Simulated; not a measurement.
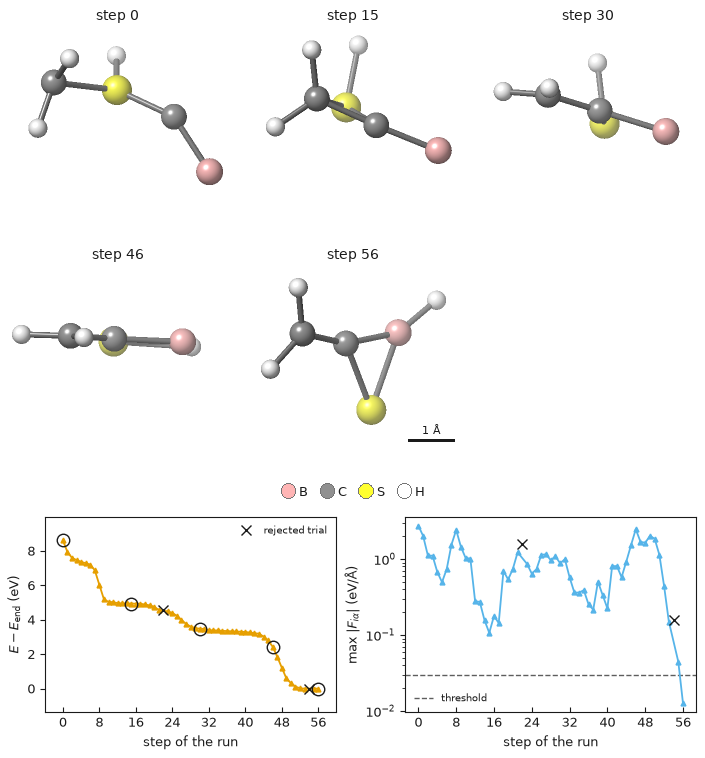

Frames of a relaxation of C$_{2}$H$_{3}$BS, marked on the history of the run. The picture is a ball-and-stick view, seen from a free direction.



These are results of RKS PBE-D4/def2-SVP, not measurements.

Input file:
```yaml
crystal:
  periodic: [false, false, false]
  atoms:
    - {symbol: B, position_ang: [0.625238, -2.502735, 1.343816]}
    - {symbol: C, position_ang: [0.770898, -1.072046, 1.123338]}
    - {symbol: S, position_ang: [1.134151, 0.034262, 0.048349]}
    - {symbol: C, position_ang: [-0.412491, 0.780208, -0.541092]}
    - {symbol: H, position_ang: [2.291366, 0.734959, -0.091212]}
    - {symbol: H, position_ang: [-1.021421, 1.063438, 0.315591]}
    - {symbol: H, position_ang: [-0.939241, 0.043002, -1.147541]}
basis:
  gaussian: {orbitals: def2-SVP}
hamiltonian: {xc: pbe, dispersion: d4}
relax: {f_tol: 0.03, max_steps: 250}
```

Command:
```bash
dft run in.yaml --threads 2 --pin off --events-out ev --progress --plain --max-ram 4352MiB
```

Q: What happens along the run?

A: Over 54 accepted moves (56 points after the start) the energy falls by 8.607 eV. The largest force component goes from 2.8 to 0.013 eV/Å. The line search rejected the trial steps at points 22, 54 of the run, counted from 0. The largest move after the best rigid fit is that of B1, 2.34 Å. By element the largest moves are B 2.34 Å, H 1.92 Å, S 1.83 Å, C 1.40 Å. Some distances before and after: B1–H5 3.914 → 1.202 Å, S3–H5 1.360 → 2.817 Å, C2–C4 2.757 → 1.341 Å, S3–C4 1.815 → 2.958 Å. New bonds form, among them: B1–H5 (3.91 → 1.20 Å), B1–S3 (2.89 → 1.79 Å), C2–C4 (2.76 → 1.34 Å). Bonds break, among them: S3–C4 (1.82 → 2.96 Å), S3–H5 (1.36 → 2.82 Å). Among the angles between lasting bonds that change: B1–C2–S3 144.3° → 63.7°, H6–C4–H7 110.1° → 117.9°. From step 0 to 15: C2 moves most (0.81 Å), energy −3.664 eV. From step 15 to 30: H6 moves most (1.39 Å), energy −1.465 eV. From step 30 to 46: H5 moves most (1.74 Å), energy −1.042 eV. From step 46 to 56: H5 moves most (0.86 Å), energy −2.437 eV.

| step | E − E(0), eV | largest force component, eV/Å | note |
| --- | --- | --- | --- |
| 0 | 0.0000 | 2.7563 |  |
| 1 | -0.6705 | 2.0143 |  |
| 2 | -1.0145 | 1.1205 |  |
| 3 | -1.1373 | 1.1059 |  |
| 4 | -1.2460 | 0.6772 |  |
| 5 | -1.3205 | 0.4964 |  |
| 6 | -1.4078 | 0.7418 |  |
| 7 | -1.7336 | 1.5493 |  |
| 8 | -2.5869 | 2.4165 |  |
| 9 | -3.4188 | 1.4492 |  |
| 10 | -3.5679 | 1.0329 |  |
| 12 | -3.6427 | 0.2803 |  |
| 15 | -3.6639 | 0.1069 |  |
| 17 | -3.6775 | 0.1436 |  |
| 20 | -3.8515 | 0.7458 |  |
| 22 | -4.0237 | 1.5724 | rejected |
| 25 | -4.3788 | 0.7377 |  |
| 27 | -4.8478 | 1.1587 |  |
| 29 | -5.0834 | 1.0843 |  |
| 32 | -5.2088 | 0.5748 |  |
| 34 | -5.2275 | 0.3620 |  |
| 37 | -5.2757 | 0.2153 |  |
| 39 | -5.3022 | 0.3348 |  |
| 41 | -5.3449 | 0.8071 |  |
| 44 | -5.5810 | 0.9287 |  |
| 46 | -6.1702 | 2.4706 |  |
| 49 | -8.0074 | 2.0213 |  |
| 51 | -8.4844 | 1.1357 |  |
| 54 | -8.6010 | 0.1567 | rejected |
| 56 | -8.6072 | 0.0126 |  |

Run time: the run behind this (7 atoms in its input) took 41 s of wall time on 2 threads of Intel Xeon 6975P-C. The host was shared, and the program was a development build.
